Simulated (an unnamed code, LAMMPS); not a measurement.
# A ladder of settings on water on graphene at 360 K (171 atoms), part 2 of 3

Aim: see how far forces and energy of water on graphene at 360 K (171 atoms) move when the settings change, and what each change costs. A setting counts as converged where the r.m.s. difference of forces stays under 1 % of the r.m.s. force.

unnamed code; Kohn-Sham DFT, PBE+D4, PAW (set soft_2), plane waves.

The cell: 60 C, 37 O and 74 H. The network of contacts between molecules at the start is that of the classical potential that made the cell. One k-point is far too coarse for the carbon or group-IV sheet, and it can put spurious forces of up to about 1 eV/Å on the sheet's atoms. Beside vacuum, support functions can miss their usual error bounds without a warning. Only the Γ point is sampled, in a cell whose shortest periodic width is 12 Å.

So far. Step 4 (Support functions high): The refusal is over memory: the job needs 18.24 GiB where 15.50 GiB were allowed.

## Step 5: Support functions high

Level of this step: Kohn-Sham DFT, PBE+D4, PAW (set soft_2), localised support functions (high) (unnamed code).

After the refusal for memory the run is tried again with basis.xc_grid typed, in the hope of saving memory. Against the reference, the basis becomes support functions and the exchange-correlation grid changes.

input.yaml reads:

```yaml
crystal:
  lattice:
    - [12.3, 0.0, 0.0]
    - [0.0, 12.78253, 0.0]
    - [0.0, 0.0, 18.76103]
  atoms:
    [... the 171 atom lines of step 3 ...]
kpoints:
  mp_grid: { grid: [1, 1, 1] }
hamiltonian:
  xc: pbe
  dispersion: d4
scf:
  occupations: { method: gaussian, width: 0.025 }
  eigensolver: { kind: { support_functions: { accuracy: high } } }
  mixing: { beta: 0.4 }
  max_iter: 150
output:
  forces: true
  populations: true
  dos:
    method: { smearing: { sigma: 0.1 } }
    de: 0.1
    projected:
      site_lists:
        C: [C]
        H: [H]
        O: [O]
        solid: [0, 1, 2, 3, 4, 5, 6, 7, 8, 9, 10, 11, 12, 13, 14, 15, 16, 17, 18, 19, 20, 21, 22, 23, 24, 25, 26, 27, 28, 29, 30, 31, 32, 33, 34, 35, 36, 37, 38, 39, 40, 41, 42, 43, 44, 45, 46, 47, 48, 49, 50, 51, 52, 53, 54, 55, 56, 57, 58, 59]
  eigenvalues: true
basis:
  xc_grid: 1
```

Run with:

```bash
$ dft run input.yaml --threads 8 --pin off --max-ram 15872MiB --backend cpu --events-out ev --progress --plain --runs-dir out
```

Numbers of over 12 decimals in the logs are rounded to 6 here.

Output:

```text
Warning: scf.eigensolver.kind.support_functions: disabling space-group detection — the functions' gradient is summed over unrotated k-points, so no spatial operation reduces the k-mesh or symmetrises the density; time reversal is kept, so that k and −k are solved as one point where they differ and the mesh holds both, and exact exchange and, on two spinor components, a DFT+U term hold to it where the run has them: [...]
Warning: basis.ecutwfc = 631 eV, auto-derived: no grid that the accuracy of the support functions lays serves the files at the lower one that their records recommend; a deck with other species or settings can derive another value
Warning: support functions under the default level of basis.xc_grid: at basis.xc_grid: 1 exchange and correlation are summed on fewer points, where forces can miss the bounds of the functions' level; take no difference of energies between a run at 1 and one at another level, and run at basis.xc_grid: [...]
settings of this run that can trade accuracy for cost: scf.eigensolver.kind.support_functions [...]
Engine: dft, aarch64-unknown-linux-gnu
Pseudopotentials: kind: paw
Pseudopotential: C, paw, valence charge 4, recommended cutoff 420 eV (normal), C.paw
Pseudopotential: O, paw, valence charge 6, recommended cutoff 420 eV (normal), O.paw
Pseudopotential: H, paw, valence charge 1, recommended cutoff 420 eV (normal), H.paw
[... 5 lines on functional and potentials left out ...]
Error: memory limit exceeded: the `scf loop` phase needs 18.15 GiB against the run's memory maximum of 15.50 GiB; largest carriers: support functions 12.30 GiB, kept support functions 2.23 GiB, density mixer 1.33 GiB, iteration grids 0.71 GiB, unmodelled-tail allowance 0.47 GiB; [...]
with nothing else changed it takes a maximum of at least 18.15 GiB, with nothing to spare, and 19.97 GiB leaves up to a tenth: --max-ram 19.97GiB where that set the maximum, else more of the term that did, and with no share typed, where 19.97 GiB is over 0.88 of the host's memory or its container's limit, [...]
```

Run time: 3.1 s. Hardware: 8 threads of Arm Neoverse V2, shared host; peak memory 1.1 GiB.

The run ended with an error.

The program's message: “Error: memory limit exceeded: the `scf loop` phase needs 18.15 GiB against the run's memory maximum of 15.50 GiB; largest carriers: support functions 12.30 GiB, kept support functions 2.23 GiB, densit …”

The refusal is over memory: the job needs 18.15 GiB where 15.50 GiB were allowed.

## Step 6: Functional PBEsol+D4

PBEsol restores the gradient expansion of exchange for slowly varying densities and usually gives shorter bonds in solids than PBE. Besides, the parameters of the dispersion term change with the functional.

This step: Kohn-Sham DFT, PBEsol+D4, PAW (set soft_2), plane waves (unnamed code).

input.yaml, the sections that differ from step 5:

```yaml
hamiltonian:
  xc: pbesol
  dispersion: d4
scf:
  occupations: { method: gaussian, width: 0.025 }
output:
  forces: true
  populations: true
  dos:
    method: { smearing: { sigma: 0.15 } }
    de: 0.1
    projected:
      site_lists:
        C: [C]
        H: [H]
        O: [O]
        solid: [0, 1, 2, 3, 4, 5, 6, 7, 8, 9, 10, 11, 12, 13, 14, 15, 16, 17, 18, 19, 20, 21, 22, 23, 24, 25, 26, 27, 28, 29, 30, 31, 32, 33, 34, 35, 36, 37, 38, 39, 40, 41, 42, 43, 44, 45, 46, 47, 48, 49, 50, 51, 52, 53, 54, 55, 56, 57, 58, 59]
  eigenvalues: true
# crystal, kpoints: as in step 5
# basis: removed
```

Output:

```text
[...]
Crystal: 171 atoms, lattice volume = 2949.705 Å³
Basis set: ecut = 420 eV, 57709 PW (Γ), exchange–correlation on 180×180×256 points (8 copies of the dense FFT grid, shifted against one another)
Bands: 439, of which v1, the nominal top of the filled ones, is band 268 counted from 1 (267 counted from 0)
Symmetry: 1 space group operations
[...]
k-points: 1
[...]
SCF iter   1: F=—  HF=-36727.085196 eV  |F-HF|=—  |Δ(HF+E_count)|=         —  Δρ=4.04e-3  dr2=4.03e-1  ethr=1.77e-3  ⟨swp⟩=6.0  Hψ=1973  notcnv=0  defer=93
[...]
SCF iter   9: F=—  HF=-36726.998752 eV  |F-HF|=—  |Δ(HF+E_count)|=   3.48e-7  Δρ=1.88e-6  dr2=1.57e-7  ethr=2.36e-10  ⟨swp⟩=2.0  Hψ=521  notcnv=0  defer=167
SCF iter  10: F=-36726.998752 eV  HF=-36726.998752 eV  |F-HF|=1.16e-8  |Δ(HF+E_count)|=   7.47e-8  Δρ=7.24e-7  dr2=1.21e-8  ethr=1.87e-11  ⟨swp⟩=20.0  Hψ=2746  notcnv=0
SCF 1 converged in 10 iterations: F = -36726.998752 eV  dr2 = 1.21e-8
[...]
SCF converged after 10 iterations
Free energy (F): -36726.998752 eV
[...]
Internal energy: -36726.998752 eV  (E = F + TS)
E sigma→0 (E₀):  -36726.998752 eV
Fermi energy:    -0.652226 eV
[...]
Σ components = -36726.998752   (vs F -36726.998752, Δ=0.00e0)
--- Forces (eV/Å), atoms counted from 1 ---
  atom   1  C     -0.01325814     0.02333135     0.01856955
  atom   2  C     -0.01482323     0.02218701     0.01830639
  atom   3  C     -0.01547183    -0.00832100     0.01365811
  atom   4  C     -0.01601137     0.00663105     0.01245613
[...]
atom 171  H     -0.66177343     1.25437689    -0.59504130
  max |Σ_I F_I| component: 1.87e-4 eV/Å
--- Band table (eV) ---
[...]
--- Löwdin populations: 171 sites ---
  site symbol       q [e]
     0      C      3.9625
     1      C      3.9637
     2      C      3.9617
[...]
170      H      0.5800
  spilling = 0.010741 (of n_electrons = 536.000000)
```

It took 26 s on 8 threads; peak memory 3.7 GiB.

Forces differ from the reference by 78 meV/Å r.m.s., 16 % of their size.

## Step 7: Support functions medium

With localised support functions most steps grow linearly with size, though the diagonalisation grows faster unless the density matrix is cut; this run measures error and cost at this size. Besides, the program derives a nominal cutoff of 464 eV for this run, against the reference's 420.

This step: Kohn-Sham DFT, PBE+D4, PAW (set soft_2), localised support functions (medium) (unnamed code).

input.yaml, as its differences from that of step 6:

```diff
@@ -10,3 +10,3 @@
 hamiltonian:
-  xc: pbesol
+  xc: pbe
   dispersion: d4
@@ -14,2 +14,5 @@
   occupations: { method: gaussian, width: 0.025 }
+  eigensolver: { kind: { support_functions: { accuracy: medium } } }
+  mixing: { beta: 0.4 }
+  max_iter: 150
 output:
```

Output:

```text
[...]
Crystal: 171 atoms, lattice volume = 2949.705 Å³
Basis set: ecut = 464 eV, 66995 PW (Γ), exchange–correlation on 180×180×270 points (8 copies of the dense FFT grid, shifted against one another)
Bands: 322, of which v1, the nominal top of the filled ones, is band 268 counted from 1 (267 counted from 0)
Symmetry: 1 space group operations
k-points: 1
[...]
SCF iter   1: F=—  HF=-37272.663026 eV  |F-HF|=—  |Δ(HF+E_count)|=         —  Δρ=8.01e-2  dr2=1.78e2  ethr=1.00e-1
[...]
SCF iter  11: F=—  HF=-37247.095117 eV  |F-HF|=—  |Δ(HF+E_count)|=   1.56e-3  Δρ=1.58e-5  dr2=9.83e-6  ethr=2.02e-8  κ⁻¹=1.6e-7(r=7)
SCF iter  12: F=-37247.096249 eV  HF=-37247.096249 eV  |F-HF|=3.57e-8  |Δ(HF+E_count)|=   1.13e-3  Δρ=9.10e-6  dr2=2.56e-6  ethr=1.83e-9
SCF 1 converged in 12 iterations: F = -37247.107071 eV  dr2 = 2.56e-6
[...]
output.dos: on the support functions the solved levels are converged up to 4.298 eV from the Fermi level, so that the curves end at 3.495 eV, below the run's highest bands: a larger scf.n_extra_bands or scf.max_iter (beside forces or a stress its default or more) can extend them
SCF converged after 12 iterations
Stability not checked: this state was not tested for a lower state beside it, because the mixer in use, unlike msr1, does not test its closes by its own steps (another_mixer; see scf.mixing.algorithm and scf.lower_state_search)
Free energy (F): -37247.107071 eV
[...]
Internal energy: -37247.107071 eV  (E = F + TS)
E sigma→0 (E₀):  -37247.107071 eV
Fermi energy:    -0.568518 eV
[...]
Σ components = -37247.107071   (vs F -37247.107071, Δ=0.00e0)
--- Forces (eV/Å), atoms counted from 1 ---
  atom   1  C     -0.01288898     0.01817479     0.02110806
  atom   2  C     -0.01346523     0.02456447     0.02100909
  atom   3  C     -0.01531007    -0.01253913     0.01623980
  atom   4  C     -0.01784276     0.01178672     0.01500712
[...]
atom 171  H     -0.69634429     1.31177221    -0.61217672
  max |Σ_I F_I| component: 2.93e-3 eV/Å
--- Band table (eV) ---
[...]
--- Löwdin populations: 171 sites ---
  site symbol       q [e]
     0      C      3.9613
     1      C      3.9624
     2      C      3.9606
[...]
170      H      0.5831
  spilling = 0.010962 (of n_electrons = 536.000000)
[...]
```

Wall time 96 s (8 threads); peak memory 6.1 GiB; 12 min of CPU time.

The program notes that the band table was not solved further than the SCF left it and it switched symmetry off.

Keys that differ from the reference: support_functions.accuracy = "medium", scf.max_iter = 150 and scf.mixing.beta = 0.4.

Forces differ from the reference by 10 meV/Å r.m.s., 2.1 % of their size, over a tolerance of 1 %; the energy by -5.0 meV/atom. It took 96 s and 12 cycles; the reference's time can't be set against it, since the two runs asked for unlike analyses.

## Step 8: Own harder PAW set (930 eV)

The potentials are swapped, which tests an error that a higher cutoff doesn't remove. Both sets freeze the same number of core electrons. Besides, the cutoff goes from 420 to 930 eV.

This step: Kohn-Sham DFT, PBE+D4, PAW (dft set), plane waves (unnamed code).

input.yaml, as its differences from that of step 7:

```diff
@@ -12,7 +12,5 @@
   dispersion: d4
+  pseudopotentials: { kind: paw, source: dft }
 scf:
   occupations: { method: gaussian, width: 0.025 }
-  eigensolver: { kind: { support_functions: { accuracy: medium } } }
-  mixing: { beta: 0.4 }
-  max_iter: 150
 output:
```

Output:

```text
[...]
Crystal: 171 atoms, lattice volume = 2949.705 Å³
Basis set: ecut = 930 eV, 189987 PW (Γ), exchange–correlation on 288×288×432 points (8 copies of the dense FFT grid, shifted against one another)
Bands: 439, of which v1, the nominal top of the filled ones, is band 268 counted from 1 (267 counted from 0)
Symmetry: 1 space group operations
[...]
k-points: 1
[...]
SCF iter   1: F=—  HF=-37337.476498 eV  |F-HF|=—  |Δ(HF+E_count)|=         —  Δρ=9.91e-2  dr2=2.63e2  ethr=3.10e-3  ⟨swp⟩=7.0  Hψ=2059  notcnv=0  defer=145
[...]
SCF iter  11: F=—  HF=-37246.779430 eV  |F-HF|=—  |Δ(HF+E_count)|=   8.61e-9  Δρ=3.17e-6  dr2=2.29e-7  ethr=3.32e-10  ⟨swp⟩=2.0  Hψ=451  notcnv=0  defer=167
SCF iter  12: F=-37246.779431 eV  HF=-37246.779430 eV  |F-HF|=4.68e-8  |Δ(HF+E_count)|=   7.70e-8  Δρ=1.74e-6  dr2=3.63e-8  ethr=1.87e-11  ⟨swp⟩=25.0  Hψ=4127  notcnv=0
SCF 1 converged in 12 iterations: F = -37246.779431 eV  dr2 = 3.63e-8
[...]
SCF converged after 12 iterations
Free energy (F): -37246.779431 eV
[...]
Internal energy: -37246.779431 eV  (E = F + TS)
E sigma→0 (E₀):  -37246.779431 eV
Fermi energy:    -0.565980 eV
[...]
Σ components = -37246.779431   (vs F -37246.779431, Δ=0.00e0)
--- Forces (eV/Å), atoms counted from 1 ---
  atom   1  C     -0.01298920     0.01854574     0.02122410
  atom   2  C     -0.01338265     0.02408956     0.02136131
  atom   3  C     -0.01555074    -0.01193203     0.01625717
  atom   4  C     -0.01765680     0.01104062     0.01484926
[...]
atom 171  H     -0.69719398     1.31393109    -0.60989830
  max |Σ_I F_I| component: 7.18e-5 eV/Å
--- Band table (eV) ---
[...]
--- Löwdin populations: 171 sites ---
  site symbol       q [e]
     0      C      3.9619
     1      C      3.9630
     2      C      3.9612
[...]
170      H      0.5823
  spilling = 0.011046 (of n_electrons = 536.000000)
```

Wall time 91 s (8 threads); peak memory 12 GiB; 12 min of CPU time.

Keys that differ from the reference: hamiltonian.pseudopotentials.kind = "paw" and hamiltonian.pseudopotentials.source = "dft".

Forces differ from the reference by 11 meV/Å r.m.s., 2.2 % of their size. It took 91 s and 12 cycles; the reference's time can't be set against it, since the two runs asked for unlike analyses.

Runs without a result: support functions high (refused); support functions high (refused).

## Step 9: What each setting buys

Each row is set against the plane-wave reference (Kohn-Sham DFT, PBE+D4, PAW (set soft_2), plane waves; r.m.s. force component 0.486 eV/Å). Energies are set beside the reference only for runs with its functional, potentials and electron count. Times are for 8 threads of Arm Neoverse V2, shared host. The reference's time includes grids, which some other runs skip.

```tsv
run	Δ force, r.m.s. (meV/Å)	share of r.m.s. force (%)	Δ energy (meV/atom)	cycles	time	host memory (GiB)
reference	-	-	-	10	32 s	3.7
functional PBEsol+D4	78.3	16.1	-	10	26 s	3.7
support functions medium	10.1	2.08	-5.02	12	96 s	6.1
own harder PAW set (930 eV)	10.8	2.22	-	12	91 s	12
```

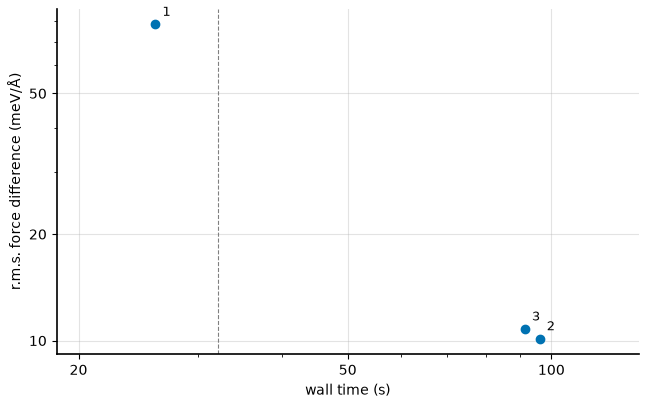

Force difference from the reference against wall time; the dashed line marks the reference's time. Points: 1 functional PBEsol+D4; 2 support functions medium; 3 own harder PAW set (930 eV).

## Step 10: What the reference run shows

The comparisons rest on this run, so its electronic structure is set out here.

Length of the force by element:

```tsv
element	coordination	atoms	mean length of the force (eV/Å)	spread	least	most
C	all	60	0.0424	0.0256	0.0132	0.165
H	all	74	1.13	0.288	0.254	1.61
O	all	37	0.686	0.308	0.0792	1.46
```

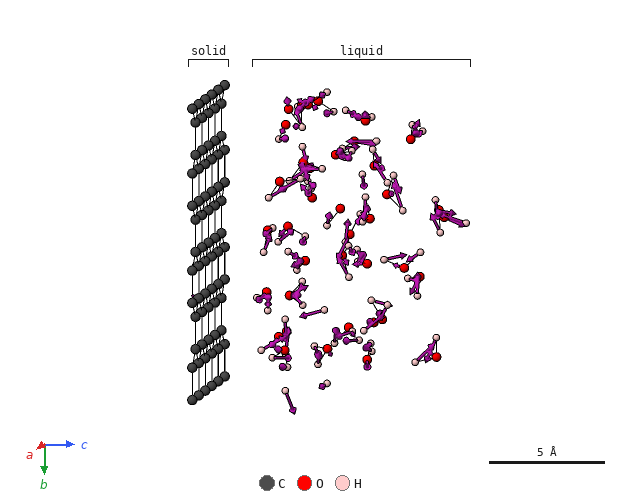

Forces as arrows; the longest in the cell is 1.61 eV/Å. Bonds to atoms that aren't drawn are left out. Some periodic images of atoms are drawn too.

Löwdin charges by element (they lack the spilled electrons, 0.034 e an atom on average):

```tsv
element	coordination	atoms	mean charge (e)	spread	least	most
C	all	60	0.041	0.0058	0.0226	0.052
H	all	74	0.395	0.0134	0.370	0.424
O	all	37	-0.698	0.023	-0.744	-0.64
```

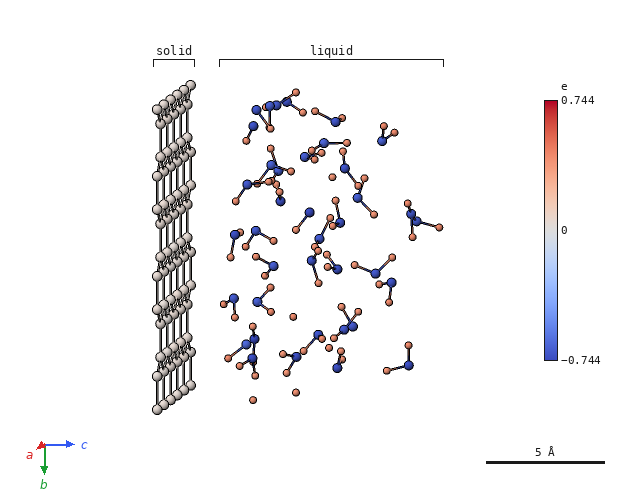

Atoms coloured by Löwdin charge. Bonds to atoms that aren't drawn are left out. Some periodic images of atoms are drawn too.

By region:

```tsv
region	atoms	mean length of the force (eV/Å)
solid	60	0.042
liquid	111	0.98
```

States in the cell by windows of 1 eV, zero at the Fermi level; the larger projections on atomic orbitals stand beside the total:

```tsv
from (eV)	to (eV)	total	solid	C p	O p	H s
-10	-9	49.8	14.8	10.9	24.1	10.2
-9	-8	40.3	9.2	8.1	21.5	9.0
-8	-7	26.5	25.1	23.0	0.8	0.3
-7	-6	42.4	24.8	24.4	13.5	1.7
-6	-5	49.6	21.1	20.1	23.4	2.0
-5	-4	50.8	18.2	18.1	28.8	1.2
-4	-3	63.3	16.6	16.6	45.7	0.2
-3	-2	33.8	10.7	10.7	22.7	0.1
-2	-1	7.3	7.2	7.2	0.1	0.0
-1	0	1.1	1.1	1.1	0.0	0.0
0	1	2.3	2.3	2.3	0.0	0.0
1	2	17.5	15.1	15.1	0.1	1.2
2	3	5.5	0.1	0.1	0.4	3.0
3	4	25.8	8.2	8.2	1.2	7.8
4	5	41.6	13.9	13.9	1.5	8.3
```

Between -23 and -10 eV lie 171 more states.

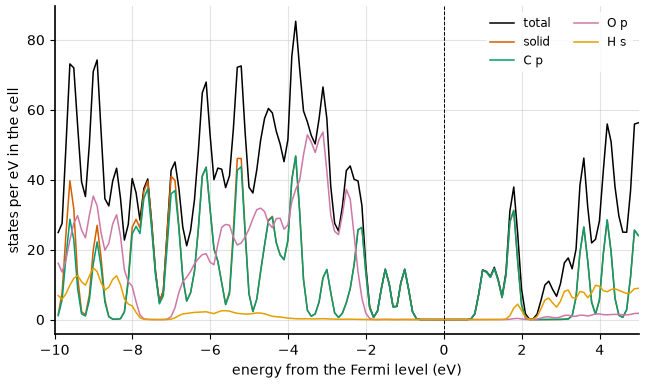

Total and projected density of states, with the broadening of the input.

The levels nearest the highest filled one (over half full), pooled over k-points and spins:

```tsv
level less the highest filled one (eV)	occupation
-1.11	2
-1.08	2
-0.487	2
-0.474	2
-0.0017	2
0	2
2.04	0
2.04	0
2.33	0
2.34	0
2.71	0
2.76	0
```

Planar average of the electrostatic potential energy along the normal, with the Fermi level as zero, after a running mean with a triangular window 4 Å wide at its base:

```tsv
height (Å)	potential energy (eV)
0.0	-9.24
0.7	-6.02
1.5	-1.01
2.2	1.86
2.9	1.16
3.7	0.25
4.4	0.27
5.3	0.65
6.0	0.58
6.7	0.63
7.5	1.21
8.2	1.98
8.9	2.45
9.7	2.75
10.4	3.12
11.1	3.57
11.9	3.90
12.6	4.05
13.3	4.09
14.2	4.12
15.0	4.14
15.7	4.13
16.4	3.65
17.1	0.42
17.9	-4.93
18.6	-9.07
```

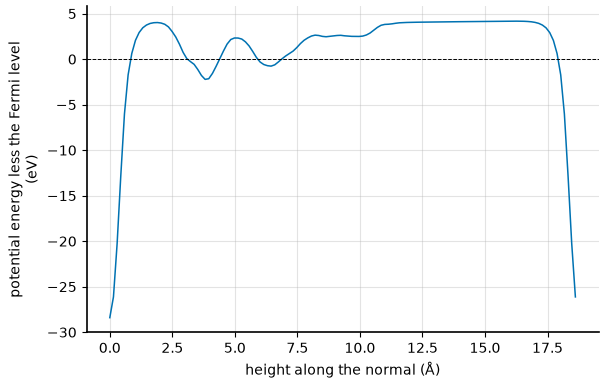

Planar average of the electrostatic potential energy; the dashed line is the Fermi level.

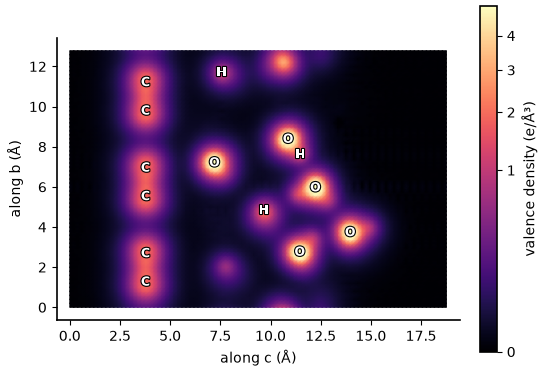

Valence density in the cb plane at fractional x = 0.386, with atoms of C and O and H within 0.2 Å of it. It is the smooth field of the valence electrons, not physical close to the nuclei. The map starts off the cell's origin, so that atoms lie inside it. The colour scale is stretched toward low values.

(Part 2 of 3 ends here.)

[Logs are printed without paths, hosts, clocks, repeated set-up lines and the standing remarks that a program may print on its own settings, such as how far it seeks lower states.]

[Hosts, paths, dates, database ids (printed as entryN), source tags and the programs' standing remarks are cut or masked in the printed files.]
